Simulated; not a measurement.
# CaScSi3: from a guess to a relaxed structure, part 2 of 3

The task: take a trial cell of CaScSi3 to zero force and stress.

DFT PBE, scalar-relativistic, plane waves, PAW. Earlier steps stand in the parts before.

## Step 3: A loose first relaxation

Input file input.yaml:

```yaml
crystal:
  lattice:
    - [4.29525537, 0.0, 0.0]
    - [0.0, 4.29525537, 0.0]
    - [0.0, 0.0, 4.29525537]
  atoms:
    - { symbol: Ca, position: [0.0, 0.0, 0.0] }
    - { symbol: Sc, position: [0.5, 0.5, 0.5] }
    - { symbol: Si, position: [0.0, 0.5, 0.5] }
    - { symbol: Si, position: [0.5, 0.0, 0.5] }
    - { symbol: Si, position: [0.5, 0.5, 0.0] }
basis:
  ecutwfc: 420
kpoints:
  mp_grid: { grid: [4, 4, 4] }
hamiltonian:
  xc: pbe
scf:
  occupations: { method: gaussian, width: 0.1 }
  lower_state_search: "off"
output:
  forces: true
  stress: true
  eigenvalues: true
relax:
  adjacent_minimum: "off"
  f_tol: 0.04
  max_steps: 70
  cell: { stress_tol: 0.4 }
```

Run with:

```sh
$ dft run input.yaml --threads 1 --pin off --max-ram 2048MiB --backend cpu --events-out ev --progress --plain --runs-dir out
```

The program printed:

```text
Warning: RAYON_NUM_THREADS=1 ignored (pool sized by the plan → 1); use --threads N
Engine: dft, x86_64-unknown-linux-gnu
Pseudopotentials: kind: paw
Pseudopotential: Ca, paw, valence charge 10, recommended cutoff 420 eV (normal), Ca.paw
Pseudopotential: Sc, paw, valence charge 11, recommended cutoff 420 eV (normal), Sc.paw
Pseudopotential: Si, paw, valence charge 4, recommended cutoff 420 eV (normal), Si.paw
Functional definition: PBE
  parameter kappa = 0.804
  parameter beta = 0.06672455060314922
  exchange = pbe_x(kappa = kappa, mu = beta*pi^2/3)
  correlation = pbe_c(beta = beta)
Crystal: 5 atoms, lattice volume = 79.244 Å³
Basis set: ecut = 420 eV, 1551 PW (Γ), exchange–correlation on 60×60×60 points (8 copies of the dense FFT grid, shifted against one another)
Bands: 22, of which v1, the nominal top of the filled ones, is band 17 counted from 1 (16 counted from 0)
Symmetry: 48 space group operations
Space group: Pm-3m (ITA 221), of the structure as read, at distance tolerance 4.3e-5 Å
k-points: 10 of 64
Non-local potential: Ca, projectors of the file, l = 0: 3, l = 1: 2, l = 2: 2
Non-local potential: Sc, projectors of the file, l = 0: 3, l = 1: 2, l = 2: 3, l = 3: 1
Non-local potential: Si, projectors of the file, l = 0: 2, l = 1: 2, l = 2: 2
PAW form: soft (Blöchl's): semilocal exchange-correlation on the pseudo side does not see the compensation charge
PAW one-centre angular grid: Ca, 110 points (default); XC on 64 Gauss nodes
PAW one-centre angular grid: Sc, 590 points (default); XC on 64 Gauss nodes
PAW one-centre angular grid: Si, 110 points (default); XC on 64 Gauss nodes
Initial density: superposition of atomic densities (neutral atoms: chi_scale 0, normalization atom), corrected by the library's trained network
Initial wavefunctions: pseudopotential atomic-orbital guess
Functional: x = pbe(κ = 0.804, μ = 0.2195149727645171), c = pbe(β = 0.06672455060314922)
SCF iter   1: F=—  HF=-5854.680356 eV  |F-HF|=—  |Δ(HF+E_count)|=         —  Δρ=1.30e-2  dr2=3.03e-1  ethr=1.77e-3  ⟨swp⟩=7.5  Hψ=1241  notcnv=0
preconditioner: auto → Kerker (q_TF=auto, 2.358 Å⁻¹)  [metal: Δε(μ)=0.055 eV  Ē_g=6.597 eV  σ=0.100 eV  W_gap=0.28  n_scr=18 (ndim 8)  ℏωp=17.2 eV  f_vac=0.000  D(μ)=4.72/eV (n_scr^D=56)]
SCF iter   2: F=—  HF=-5854.632981 eV  |F-HF|=—  |Δ(HF+E_count)|=   4.74e-2  Δρ=4.58e-3  dr2=1.25e-2  ethr=9.19e-4  ⟨swp⟩=2.1  Hψ=358  notcnv=0  defer=10
SCF iter   3: F=—  HF=-5854.633573 eV  |F-HF|=—  |Δ(HF+E_count)|=   5.92e-4  Δρ=2.67e-3  dr2=5.09e-3  ethr=3.78e-5  ⟨swp⟩=1.9  Hψ=256  notcnv=0  defer=10
SCF iter   4: F=—  HF=-5854.633489 eV  |F-HF|=—  |Δ(HF+E_count)|=   8.45e-5  Δρ=3.47e-4  dr2=1.57e-4  ethr=1.54e-5  ⟨swp⟩=2.1  Hψ=263  notcnv=0  defer=10
SCF iter   5: F=—  HF=-5854.633479 eV  |F-HF|=—  |Δ(HF+E_count)|=   9.69e-6  Δρ=1.81e-4  dr2=3.79e-5  ethr=4.76e-7  ⟨swp⟩=2.2  Hψ=298  notcnv=0  defer=10
SCF iter   6: F=—  HF=-5854.633467 eV  |F-HF|=—  |Δ(HF+E_count)|=   1.23e-5  Δρ=3.18e-5  dr2=1.87e-6  ethr=1.15e-7  ⟨swp⟩=2.2  Hψ=309  notcnv=0  defer=10
SCF iter   7: F=—  HF=-5854.633467 eV  |F-HF|=—  |Δ(HF+E_count)|=   1.49e-7  Δρ=1.01e-5  dr2=1.62e-7  ethr=5.67e-9  ⟨swp⟩=1.7  Hψ=248  notcnv=0  defer=10
SCF iter   8: F=-5854.633467 eV  HF=-5854.633467 eV  |F-HF|=1.35e-9  |Δ(HF+E_count)|=   1.72e-8  Δρ=1.61e-6  dr2=2.93e-9  ethr=3.03e-10  ⟨swp⟩=9.0  Hψ=1100  notcnv=0
SCF 1 converged in 8 iterations: F = -5854.633467 eV  dr2 = 2.93e-9
relax step   1: F+E_penalty+E_count = -5854.63346652 eV  Δ(F+E_penalty+E_count) = +0.000e0 eV  max|allowed force component| = 1.149e-29 eV/Å  Δτ_max = 0.0000 Å  P = +42.302 GPa  Ω = 79.244 Å³  (8 SCF iters, dr2 threshold 1.00e-7 eV, accepted)
Crystal: 5 atoms, lattice volume = 91.408 Å³
Basis set: ecut = 420 eV, 1791 PW (Γ), exchange–correlation on 60×60×60 points (8 copies of the dense FFT grid, shifted against one another)
Initial density: handed on by an earlier stage of this run
Initial wavefunctions: those handed on with the density
SCF iter   1: F=—  HF=-5857.191158 eV  |F-HF|=—  |Δ(HF+E_count)|=         —  Δρ=2.17e-2  dr2=1.11e0  ethr=3.10e-3  ⟨swp⟩=7.5  Hψ=1039  notcnv=0
preconditioner: auto → Resta (q_TF=auto, 2.302 Å⁻¹)  ε∞=7.8  [insulator: Δε(μ)=0.222 eV  Ē_g=6.160 eV  σ=0.100 eV  W_gap=0.74  n_scr=18 (ndim 8)  ℏωp=16.0 eV  f_vac=0.000  D(μ)=2.51/eV (n_scr^D=18)  ε∞_Penn≈7.8]
SCF iter   2: F=—  HF=-5857.027532 eV  |F-HF|=—  |Δ(HF+E_count)|=   1.64e-1  Δρ=7.45e-3  dr2=6.37e-2  ethr=3.10e-3  ⟨swp⟩=2.2  Hψ=364  notcnv=0  defer=8
preconditioner: auto → Kerker (q_TF=auto, 2.302 Å⁻¹)  [metal: Δε(μ)=0.064 eV  Ē_g=6.202 eV  σ=0.100 eV  W_gap=0.33  n_scr=18 (ndim 8)  ℏωp=16.0 eV  f_vac=0.000  D(μ)=3.96/eV (n_scr^D=32)]
SCF iter   3: F=—  HF=-5857.015106 eV  |F-HF|=—  |Δ(HF+E_count)|=   1.24e-2  Δρ=2.43e-3  dr2=6.89e-3  ethr=1.93e-4  ⟨swp⟩=2.0  Hψ=308  notcnv=0  defer=10
SCF iter   4: F=—  HF=-5857.013880 eV  |F-HF|=—  |Δ(HF+E_count)|=   1.23e-3  Δρ=7.74e-4  dr2=6.91e-4  ethr=2.09e-5  ⟨swp⟩=2.4  Hψ=324  notcnv=0  defer=10
SCF iter   5: F=—  HF=-5857.013907 eV  |F-HF|=—  |Δ(HF+E_count)|=   2.64e-5  Δρ=2.71e-4  dr2=1.73e-4  ethr=2.09e-6  ⟨swp⟩=2.2  Hψ=298  notcnv=0  defer=10
SCF iter   6: F=—  HF=-5857.014102 eV  |F-HF|=—  |Δ(HF+E_count)|=   1.96e-4  Δρ=6.05e-5  dr2=5.59e-6  ethr=5.24e-7  ⟨swp⟩=1.9  Hψ=264  notcnv=0  defer=10
SCF iter   7: F=-5857.014103 eV  HF=-5857.014103 eV  |F-HF|=9.91e-8  |Δ(HF+E_count)|=   1.06e-6  Δρ=1.59e-5  dr2=3.75e-7  ethr=1.52e-9  ⟨swp⟩=8.6  Hψ=1035  notcnv=0
SCF 2 converged in 7 iterations: F = -5857.014103 eV  dr2 = 3.75e-7
relax step   2: F+E_penalty+E_count = -5857.01410326 eV  Δ(F+E_penalty+E_count) = -2.381e0 eV  max|allowed force component| = 8.645e-31 eV/Å  Δτ_max = 0.0000 Å  P = +22.282 GPa  Ω = 91.408 Å³  energy of the carried Pulay correction = -2.185e-3 eV  (7 SCF iters, dr2 threshold 5.00e-7 eV, accepted)
Crystal: 5 atoms, lattice volume = 104.756 Å³
Basis set: ecut = 420 eV, 2103 PW (Γ), exchange–correlation on 60×60×60 points (8 copies of the dense FFT grid, shifted against one another)
SCF iter   1: F=—  HF=-5858.451003 eV  |F-HF|=—  |Δ(HF+E_count)|=         —  Δρ=1.99e-2  dr2=1.15e0  ethr=3.10e-3  ⟨swp⟩=7.1  Hψ=1032  notcnv=0
preconditioner: auto → Kerker (q_TF=auto, 2.251 Å⁻¹)  [metal: Δε(μ)=0.064 eV  Ē_g=5.745 eV  σ=0.100 eV  W_gap=0.35  n_scr=18 (ndim 8)  ℏωp=15.0 eV  f_vac=0.000  D(μ)=3.98/eV (n_scr^D=26)]
SCF iter   2: F=—  HF=-5858.292761 eV  |F-HF|=—  |Δ(HF+E_count)|=   1.58e-1  Δρ=4.42e-3  dr2=1.39e-2  ethr=3.10e-3  ⟨swp⟩=2.1  Hψ=353  notcnv=0  defer=8
SCF iter   3: F=—  HF=-5858.289890 eV  |F-HF|=—  |Δ(HF+E_count)|=   2.87e-3  Δρ=2.15e-3  dr2=5.74e-3  ethr=4.21e-5  ⟨swp⟩=2.2  Hψ=380  notcnv=0  defer=9
SCF iter   4: F=—  HF=-5858.289431 eV  |F-HF|=—  |Δ(HF+E_count)|=   4.59e-4  Δρ=1.03e-3  dr2=1.57e-3  ethr=1.74e-5  ⟨swp⟩=1.3  Hψ=223  notcnv=0  defer=9
SCF iter   5: F=—  HF=-5858.289277 eV  |F-HF|=—  |Δ(HF+E_count)|=   1.54e-4  Δρ=2.49e-4  dr2=1.69e-4  ethr=4.77e-6  ⟨swp⟩=2.1  Hψ=373  notcnv=0  defer=9
SCF iter   6: F=—  HF=-5858.289809 eV  |F-HF|=—  |Δ(HF+E_count)|=   5.33e-4  Δρ=3.42e-5  dr2=2.16e-6  ethr=5.12e-7  ⟨swp⟩=2.6  Hψ=323  notcnv=0  defer=10
SCF iter   7: F=-5858.289810 eV  HF=-5858.289810 eV  |F-HF|=1.28e-8  |Δ(HF+E_count)|=   4.32e-7  Δρ=8.26e-6  dr2=7.47e-8  ethr=1.52e-9  ⟨swp⟩=8.9  Hψ=1019  notcnv=0
SCF 3 converged in 7 iterations: F = -5858.289810 eV  dr2 = 7.47e-8
relax step   3: F+E_penalty+E_count = -5858.28980991 eV  Δ(F+E_penalty+E_count) = -1.276e0 eV  max|allowed force component| = 1.441e-29 eV/Å  Δτ_max = 0.0000 Å  P = +9.507 GPa  Ω = 104.756 Å³  energy of the carried Pulay correction = -4.253e-3 eV  (7 SCF iters, dr2 threshold 5.00e-7 eV, accepted)
Crystal: 5 atoms, lattice volume = 118.839 Å³
Basis set: ecut = 420 eV, 2325 PW (Γ), exchange–correlation on 60×60×60 points (8 copies of the dense FFT grid, shifted against one another)
iter 1 solved again at ethr=2.33e-3 eV; its pass at ethr=3.10e-3 eV (dr2=7.68e-1 eV) is discarded
SCF iter   1: F=—  HF=-5858.884742 eV  |F-HF|=—  |Δ(HF+E_count)|=         —  Δρ=1.50e-2  dr2=7.81e-1  ethr=2.33e-3  ⟨swp⟩=1.0  Hψ=1365  notcnv=0
preconditioner: auto → Kerker (q_TF=auto, 2.204 Å⁻¹)  [metal: Δε(μ)=0.041 eV  Ē_g=5.386 eV  σ=0.100 eV  W_gap=0.23  n_scr=18 (ndim 8)  ℏωp=14.0 eV  f_vac=0.000  D(μ)=5.42/eV (n_scr^D=56)]
SCF iter   2: F=—  HF=-5858.760175 eV  |F-HF|=—  |Δ(HF+E_count)|=   1.25e-1  Δρ=3.67e-3  dr2=3.26e-2  ethr=2.33e-3  ⟨swp⟩=2.2  Hψ=316  notcnv=0
SCF iter   3: F=—  HF=-5858.756373 eV  |F-HF|=—  |Δ(HF+E_count)|=   3.80e-3  Δρ=1.99e-3  dr2=6.80e-3  ethr=9.89e-5  ⟨swp⟩=1.5  Hψ=289  notcnv=0
SCF iter   4: F=—  HF=-5858.756344 eV  |F-HF|=—  |Δ(HF+E_count)|=   2.83e-5  Δρ=5.47e-4  dr2=7.93e-4  ethr=2.06e-5  ⟨swp⟩=2.6  Hψ=386  notcnv=0
SCF iter   5: F=—  HF=-5858.756524 eV  |F-HF|=—  |Δ(HF+E_count)|=   1.80e-4  Δρ=1.61e-4  dr2=6.79e-5  ethr=2.40e-6  ⟨swp⟩=2.0  Hψ=284  notcnv=0
SCF iter   6: F=—  HF=-5858.757322 eV  |F-HF|=—  |Δ(HF+E_count)|=   7.98e-4  Δρ=5.00e-5  dr2=7.09e-6  ethr=2.06e-7  ⟨swp⟩=2.0  Hψ=298  notcnv=0
SCF iter   7: F=—  HF=-5858.757322 eV  |F-HF|=—  |Δ(HF+E_count)|=   1.60e-7  Δρ=1.42e-5  dr2=5.56e-7  ethr=2.15e-8  ⟨swp⟩=2.0  Hψ=264  notcnv=0
SCF iter   8: F=-5858.757322 eV  HF=-5858.757322 eV  |F-HF|=2.13e-10  |Δ(HF+E_count)|=   1.54e-8  Δρ=1.55e-6  dr2=4.31e-9  ethr=1.52e-9  ⟨swp⟩=6.5  Hψ=871  notcnv=0
SCF 4 converged in 8 iterations: F = -5858.757322 eV  dr2 = 4.31e-9
relax step   4: F+E_penalty+E_count = -5858.75732164 eV  Δ(F+E_penalty+E_count) = -4.675e-1 eV  max|allowed force component| = 1.671e-30 eV/Å  Δτ_max = 0.0000 Å  P = +1.770 GPa  Ω = 118.839 Å³  energy of the carried Pulay correction = -6.139e-3 eV  (8 SCF iters, dr2 threshold 5.00e-7 eV, accepted)
Crystal: 5 atoms, lattice volume = 123.526 Å³
Basis set: ecut = 420 eV, 2469 PW (Γ), exchange–correlation on 60×60×60 points (8 copies of the dense FFT grid, shifted against one another)
iter 1 solved again at ethr=1.65e-4 eV; its pass at ethr=3.10e-3 eV (dr2=5.44e-2 eV) is discarded
SCF iter   1: F=—  HF=-5858.787732 eV  |F-HF|=—  |Δ(HF+E_count)|=         —  Δρ=3.83e-3  dr2=5.37e-2  ethr=1.65e-4  ⟨swp⟩=1.0  Hψ=1308  notcnv=0
preconditioner: auto → Resta (q_TF=auto, 2.190 Å⁻¹)  ε∞=7.8  [insulator: Δε(μ)=0.105 eV  Ē_g=5.295 eV  σ=0.100 eV  W_gap=0.52  n_scr=26 (ndim 8)  ℏωp=13.8 eV  f_vac=0.000  D(μ)=4.08/eV (n_scr^D=26)  ε∞_Penn≈7.8]
SCF iter   2: F=—  HF=-5858.778833 eV  |F-HF|=—  |Δ(HF+E_count)|=   8.90e-3  Δρ=1.12e-3  dr2=1.39e-3  ethr=1.63e-4  ⟨swp⟩=2.0  Hψ=320  notcnv=0
SCF iter   3: F=—  HF=-5858.778582 eV  |F-HF|=—  |Δ(HF+E_count)|=   2.51e-4  Δρ=4.97e-4  dr2=4.77e-4  ethr=4.20e-6  ⟨swp⟩=2.0  Hψ=353  notcnv=0
SCF iter   4: F=—  HF=-5858.779390 eV  |F-HF|=—  |Δ(HF+E_count)|=   8.08e-4  Δρ=1.74e-4  dr2=7.40e-5  ethr=1.45e-6  ⟨swp⟩=2.1  Hψ=361  notcnv=0
SCF iter   5: F=—  HF=-5858.779394 eV  |F-HF|=—  |Δ(HF+E_count)|=   3.81e-6  Δρ=3.00e-5  dr2=2.49e-6  ethr=2.24e-7  ⟨swp⟩=2.8  Hψ=375  notcnv=0
SCF iter   6: F=-5858.779395 eV  HF=-5858.779395 eV  |F-HF|=2.00e-8  |Δ(HF+E_count)|=   8.99e-7  Δρ=5.38e-6  dr2=4.62e-8  ethr=1.52e-9  ⟨swp⟩=7.1  Hψ=1017  notcnv=0
SCF 5 converged in 6 iterations: F = -5858.779395 eV  dr2 = 4.62e-8
relax step   5: F+E_penalty+E_count = -5858.77939460 eV  Δ(F+E_penalty+E_count) = -2.207e-2 eV  max|allowed force component| = 1.013e-28 eV/Å  Δτ_max = 0.0000 Å  P = -0.181 GPa  Ω = 123.526 Å³  energy of the carried Pulay correction = -6.711e-3 eV  (6 SCF iters, dr2 threshold 5.00e-7 eV, accepted)
Basis set: ecut = 420 eV, 2469 PW (Γ), exchange–correlation on 72×72×72 points (8 copies of the dense FFT grid, shifted against one another)
Initial wavefunctions: pseudopotential atomic-orbital guess (no wavefunctions were taken with the density)
iter 1 solved again at ethr=1.03e-6 eV; its pass at ethr=3.10e-3 eV (dr2=3.39e-4 eV) is discarded
SCF iter   1: F=—  HF=-5858.827028 eV  |F-HF|=—  |Δ(HF+E_count)|=         —  Δρ=6.69e-4  dr2=8.91e-5  ethr=1.03e-6  ⟨swp⟩=2.8  Hψ=1847  notcnv=0
preconditioner: auto → Resta (q_TF=auto, 2.190 Å⁻¹)  ε∞=7.8  [insulator: Δε(μ)=0.109 eV  Ē_g=5.296 eV  σ=0.100 eV  W_gap=0.55  n_scr=26 (ndim 8)  ℏωp=13.8 eV  f_vac=0.000  D(μ)=3.77/eV (n_scr^D=26)  ε∞_Penn≈7.8]
SCF iter   2: F=—  HF=-5858.827256 eV  |F-HF|=—  |Δ(HF+E_count)|=   2.27e-4  Δρ=3.37e-4  dr2=2.54e-5  ethr=2.70e-7  ⟨swp⟩=2.1  Hψ=368  notcnv=0
SCF iter   3: F=—  HF=-5858.827367 eV  |F-HF|=—  |Δ(HF+E_count)|=   1.11e-4  Δρ=7.93e-5  dr2=5.76e-6  ethr=7.69e-8  ⟨swp⟩=2.0  Hψ=375  notcnv=0
SCF iter   4: F=—  HF=-5858.827368 eV  |F-HF|=—  |Δ(HF+E_count)|=   1.37e-6  Δρ=1.82e-5  dr2=1.57e-7  ethr=1.75e-8  ⟨swp⟩=2.7  Hψ=360  notcnv=0
SCF iter   5: F=—  HF=-5858.827364 eV  |F-HF|=—  |Δ(HF+E_count)|=   4.49e-6  Δρ=1.96e-6  dr2=6.01e-9  ethr=4.75e-10  ⟨swp⟩=2.3  Hψ=339  notcnv=0
SCF iter   6: F=-5858.827364 eV  HF=-5858.827364 eV  |F-HF|=1.55e-11  |Δ(HF+E_count)|=   1.18e-9  Δρ=3.23e-7  dr2=1.66e-10  ethr=9.70e-12  ⟨swp⟩=4.7  Hψ=779  notcnv=0
SCF 6 converged in 6 iterations: F = -5858.827364 eV  dr2 = 1.66e-10
relax step   6: F+E_penalty+E_count = -5858.82736354 eV  Δ(F+E_penalty+E_count) = -4.797e-2 eV  max|allowed force component| = 7.334e-29 eV/Å  Δτ_max = 0.0000 Å  P = +0.316 GPa  Ω = 123.526 Å³  stress off target by 3.16e-1 GPa  SCF on the basis re-selected at this cell (its energy is not comparable with the rows above)  (6 SCF iters)
basis re-selected at this cell: Δ(F+E_penalty+E_count) = -4.797e-2 eV, ΔP = +0.496 GPa vs the last step (what re-selecting the basis moved, of the pressure what is left beyond the Pulay correction that the steps carried, after the strain that the cell walked since its last selection, with what the two solves' SCF thresholds leave and, on support functions, any second-order correction that the steps lacked; it is no measure of the basis error at this ecutwfc). The dense FFT grid was sized anew with the basis: this SCF ran on 36×36×36 points, the steps before it on 30×30×30, so part of this shift can come from that change (see relax.cell in the input reference). This SCF's stress stands 3.16e-1 GPa from its target on what of the cell is left free (relax.cell.stress_tol is 4.00e-1 GPa) and its largest allowed force component is 7.33e-29 eV/Å (relax.f_tol is 4.00e-2 eV/Å): within both
SCF converged after 6 iterations
Free energy (F): -5858.827364 eV
Harris-Foulkes:  -5858.827364 eV  (|F-HF|=1.55e-11)
Internal energy: -5858.808517 eV  (E = F + TS)
E sigma→0 (E₀):  -5858.817940 eV
Entropy (-TS):   -0.018846 eV (-3.769 meV/atom)
Fermi energy:    6.021121 eV
--- Per-component energies (eV) ---
  E_band       = -326.435864
  E_kinetic    = 654.910215
  E_local      = -2029.539228  (includes V_loc(G=0)·N_el)
  E_nonlocal   = 226.787074
  E_hartree    = 723.417191
  E_xc         = -405.028164
  E_vxc        = -437.514736  (∫ρ·V_xc dr)
  E_paw        = -3351.348197  (= ΣΔE_a)
  E_vpaw       = -187.913462  (= ΣTr[D̂ρ^β])
  E_aug_tail   = 0.000025  (compensation charges beyond the density's cutoff)
  E_ewald      = -1678.007432
  E_smearing   = -0.018846  (= −TS)
  E_closure    = 0.000000  (closes the sum)
  Σ components = -5858.827364   (vs F -5858.827364, Δ=0.00e0)
--- Forces (eV/Å), atoms counted from 1 ---
  atom   1  Ca     0.00000000    -0.00000000     0.00000000
  atom   2  Sc     0.00000000     0.00000000     0.00000000
  atom   3  Si     0.00000000     0.00000000    -0.00000000
  atom   4  Si    -0.00000000    -0.00000000     0.00000000
  atom   5  Si    -0.00000000     0.00000000    -0.00000000
  max |Σ_I F_I| component: 9.61e-29 eV/Å
--- Stress (GPa, compression-positive) ---
        0.315535       0.000000       0.000000
        0.000000       0.315535       0.000000
        0.000000       0.000000       0.315535
  P = ⅓ Tr σ = 0.3155 GPa (3.155 kbar)
--- Band table (eV; the first three rows and the last of 10) ---
  k-point 0: bands = ["-41.3856", "-35.5734", "-20.2015", "-20.2015", "-20.2015", "-16.5389", "-16.5389", "-16.5389", "-2.6636", "0.2769", "0.2769", "4.2282", "4.2282", "4.2282", "7.5015", "7.5015", "7.5015", "7.5909", "7.5909", "7.5909", "8.2718", "8.3280"]
  k-point 1: bands = ["-41.3855", "-35.5734", "-20.2063", "-20.2014", "-20.2014", "-16.5417", "-16.5387", "-16.5387", "-2.3475", "-0.1162", "0.3607", "4.2807", "4.3891", "4.3891", "6.0586", "6.0586", "6.3087", "7.3816", "7.6812", "8.5615", "8.5615", "8.7534"]
  k-point 2: bands = ["-41.3853", "-35.5733", "-20.2110", "-20.2012", "-20.2012", "-16.5445", "-16.5384", "-16.5384", "-1.8173", "-0.7599", "0.4515", "4.7551", "4.7551", "4.9981", "5.2194", "5.2194", "5.6724", "5.7113", "7.9416", "8.4741", "8.4741", "9.0054"]
  k-point 9: bands = ["-41.3847", "-35.5731", "-20.2104", "-20.2104", "-20.2104", "-16.5430", "-16.5430", "-16.5430", "-0.1570", "-0.1570", "-0.1570", "2.7929", "3.2662", "3.2662", "3.2662", "5.7499", "5.7499", "7.3986", "9.6725", "9.6725", "9.6986", "9.6986"]
--- Relaxed structure (5 steps of the walk, 5 accepted, 1 SCFs on fresh bases) ---
  F+E_penalty+E_count = -5858.82736354 eV   max|allowed force component| = 7.334e-29 eV/Å   (the final SCF, on the basis selected at the relaxed cell)
  cell:  # Å, volume = 123.5258 Å³
    - [4.980265666303956, 3.342290924322015e-33, -1.283953296258157e-33]
    - [2.31512828731549e-33, 4.980265666303956, 0.0]
    - [2.567906592516317e-34, 0.0, 4.980265666303956]
  atoms:
    - { symbol: Ca, position: [9.574897294388828e-36, 3.549718021320978e-36, -1.5880317463827837e-36] }
    - { symbol: Sc, position: [0.49999999999999994, 0.49999999999999994, 0.49999999999999994] }
    - { symbol: Si, position: [1.8682726428022353e-36, 0.49999999999999994, 0.49999999999999994] }
    - { symbol: Si, position: [0.49999999999999994, -1.2377306258554289e-36, 0.49999999999999994] }
    - { symbol: Si, position: [0.49999999999999994, 0.49999999999999994, 2.8024089642121624e-37] }
```

It took 8.2 s on 1 thread of Intel Xeon Platinum 8375C at 2.90GHz (Ice Lake), shared host; peak memory 0.45 GiB.

The steps of the relaxation:

| step | E - E(step 1) (eV/cell) | largest force component (eV/Å) | pressure (GPa) | volume (Å³) |
| --- | --- | --- | --- | --- |
| 1 | 0.0000 | 0.0000 | 42.30 | 79.24 |
| 2 | -2.3806 | 0.0000 | 22.28 | 91.41 |
| 3 | -3.6563 | 0.0000 | 9.51 | 104.76 |
| 4 | -4.1239 | 0.0000 | 1.77 | 118.84 |
| 5 | -4.1459 | 0.0000 | -0.18 | 123.53 |
| 6 | -4.1939 | 0.0000 | 0.32 | 123.53 |

Step 1 is the start. Step 6 repeats the geometry before it on a plane-wave basis chosen anew for that cell, so its energy need not be comparable with the rows above.

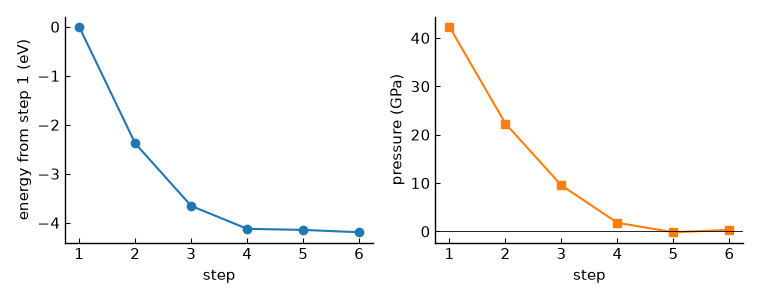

Energy and pressure along the relaxation.

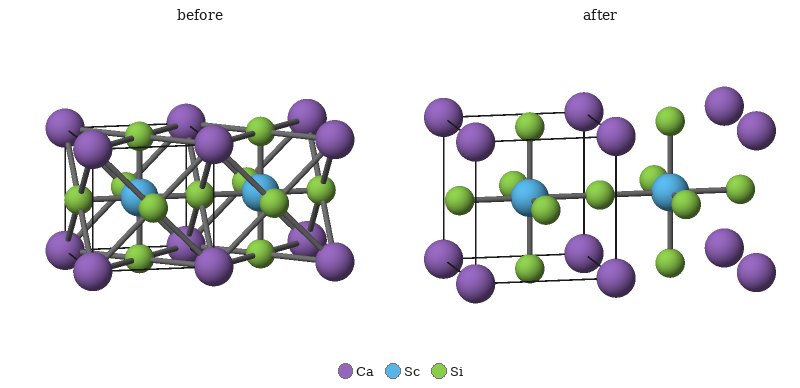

Before and after, at one scale.

|  | before | after | change |
| --- | --- | --- | --- |
| a (Å) | 4.295 | 4.980 | +15.9 % |
| b (Å) | 4.295 | 4.980 | +15.9 % |
| c (Å) | 4.295 | 4.980 | +15.9 % |
| volume (Å³/atom) | 15.85 | 24.71 | +55.9 % |
| shortest distance (Å) | 2.148 | 2.490 | +15.9 % |
| space group (0.01 Å) | Pm-3m | Pm-3m | same |

The run keeps the 48 symmetry operations of the start, so it could not have lowered the symmetry.

[end of part 2 of 3]
